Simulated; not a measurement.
# Bands of P along high-symmetry lines

A single layer of P with a hexagonal cell, 1.2 Å from its lowest to its highest nuclei, a = 3.219 Å in the plane. These bands were calculated with the PBEsol functional (a plane-wave cutoff of 420 eV and 9 × 9 × 1 k-points). Dots are the computed points. Zero is the top of the valence band.

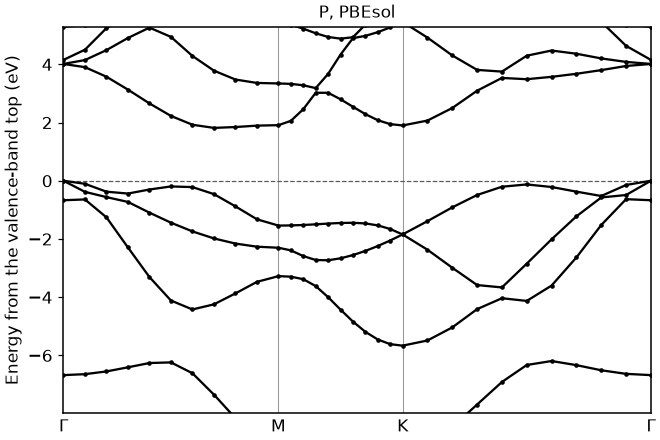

Along this path the valence-band top lies at Γ and the conduction-band bottom between M and Γ (about 30 % of the way from M). The gap between them is 1.82 eV and indirect; the smallest vertical gap is 2.14 eV, between M and Γ (about 40 % of the way from M). The uppermost set of filled bands, three in number, spans 5.7 eV on these lines. PBEsol as a rule gives too small a gap, so the measured one is probably larger.

Run time: 0.64 s on 8 threads of Arm Neoverse V2, shared host (SCF and bands, PBEsol, P, 2 atoms, k-mesh 9×9×1, cutoff 420 eV).
